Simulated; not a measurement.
Single-point calculation, with input and output: COW (charge +2)

COW, charge +2, multiplicity 3, computed with UKS PBE-D4/def2-TZVPP.

The geometry comes from this level: PBE0-D4/def2-TZVPP.

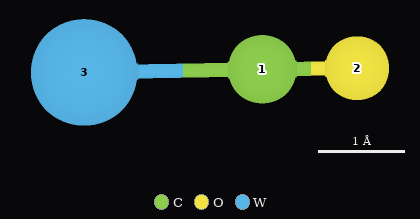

The structure (ball-and-stick view, seen at a tilt; atoms are numbered from 1 in the order of the input). Sticks mark near contacts. Bond lengths as drawn: C–O 1.11 Å and C–W 2.09 Å.

Input file
```yaml
crystal:
  periodic: [false, false, false]
  atoms:
    - { symbol: C, position_ang: [6.819e-05, 0.00353009, -0.32500665] }
    - { symbol: O, position_ang: [-4.495e-05, -0.00230719, -1.43705352] }
    - { symbol: W, position_ang: [-2.323e-05, -0.0012229, 1.76205018] }
magnetization:
  spin_polarized: true
  initial_magnetization: 2
total_charge: 2
basis:
  gaussian: { orbitals: def2-TZVPP }
hamiltonian:
  xc: pbe
  dispersion: d4
```

Run as:
```bash
dft run input.yaml --threads 2 --pin off --max-ram 5120MiB --backend cpu --events-out ev --progress --plain --runs-dir out
```

What the program printed
```
Engine: dft, aarch64-unknown-linux-gnu
Functional definition: PBE
  parameter kappa = 0.804
  parameter beta = 0.06672455060314922
  exchange = pbe_x(kappa = kappa, mu = beta*pi^2/3)
  correlation = pbe_c(beta = beta)
666 factors; their error is unknown
mean field evaluation 1: about -4769.7731 eV, gradient 1.3e2 eV
mean field evaluation 2: about -3860.8301 eV, gradient 2.5e2 eV
mean field evaluation 4: about -4867.3314 eV, gradient 5.9e1 eV
mean field evaluation 8: about -4881.2336 eV, gradient 2.8e0 eV
mean field evaluation 16: about -4881.4894 eV, gradient 6.2e0 eV
mean field evaluation 32: about -4881.7911 eV, gradient 2.4e-4 eV
mean field evaluation 64: about -4881.7912 eV, gradient 1.6e-3 eV
mean field evaluation 96: about -4881.7912 eV, gradient 7.6e-3 eV
mean field evaluation 128: about -4881.7913 eV, gradient 1.7e-3 eV
mean field evaluation 160: about -4881.7913 eV, gradient 8.5e-2 eV
mean field evaluation 192: about -4881.7913 eV, gradient 3.0e-4 eV
mean field evaluation 224: about -4881.7316 eV, gradient 1.0e-1 eV
mean field evaluation 256: about -4881.5726 eV, gradient 3.1e0 eV
mean field evaluation 288: about -4881.7913 eV, gradient 4.4e-2 eV
mean field evaluation 320: about -4881.7130 eV, gradient 4.0e-1 eV
mean field evaluation 352: about -4881.6328 eV, gradient 9.1e-2 eV
mean field evaluation 384: about -4881.7912 eV, gradient 3.9e-2 eV
mean field evaluation 416: about -4881.7912 eV, gradient 4.5e-4 eV
mean field evaluation 448: about -4881.7913 eV, gradient 1.0e-4 eV
mean field evaluation 480: about -4881.6401 eV, gradient 1.4e-1 eV
mean field evaluation 512: about -4881.1395 eV, gradient 4.7e0 eV
mean field evaluation 544: about -4881.7913 eV, gradient 8.9e-2 eV
mean field evaluation 576: about -4881.4530 eV, gradient 2.0e0 eV
mean field evaluation 608: about -4881.7911 eV, gradient 6.0e-3 eV
mean field evaluation 640: about -4881.7912 eV, gradient 1.4e-2 eV
mean field evaluation 672: about -4881.7913 eV, gradient 3.9e-4 eV
mean field evaluation 704: about -4881.7913 eV, gradient 2.4e-5 eV
mean field evaluation 736: about -4881.7912 eV, gradient 3.8e-3 eV
mean field evaluation 768: about -4881.7912 eV, gradient 1.4e-3 eV
mean field evaluation 800: about -4881.7852 eV, gradient 1.1e0 eV
mean field evaluation 832: about -4881.7634 eV, gradient 1.3e0 eV
mean field evaluation 864: about -4881.7913 eV, gradient 8.1e-2 eV
mean field evaluation 896: about -4881.7912 eV, gradient 5.1e-4 eV
mean field evaluation 928: about -4881.7912 eV, gradient 1.2e-1 eV
mean field evaluation 960: about -4881.7911 eV, gradient 2.2e-1 eV
mean field -4881.79133679 eV, -179.4025226301 hartree, gradient 1.9e-6 eV, S^2 2.869407; 17 other end points of the search recorded, 0 dependent functions left out
reference -4881.79136806 eV, -179.4025237791 hartree; 14, 12 occupied and 104, 106 virtual orbitals, 666 factors
Total energy: -4881.83296626 eV, -179.4040524848 hartree
```

Key numbers

| quantity | value |
| --- | --- |
| outcome | converged |
| total energy | −4881.8330 eV |
| mean-field energy | −4881.7914 eV |
| ⟨S²⟩ | 2.869 |
| SCF solution under orbital rotations | stable |
| hardware | 2 threads of Arm Neoverse V2, 24 GiB of memory available, shared host |
| wall time | 7.9 min (CPU time 16 min) |
| peak memory | 0.26 GiB |

Remarks

⟨S²⟩ is 2.87 against 2.00 for a pure state: the solution is spin-contaminated.
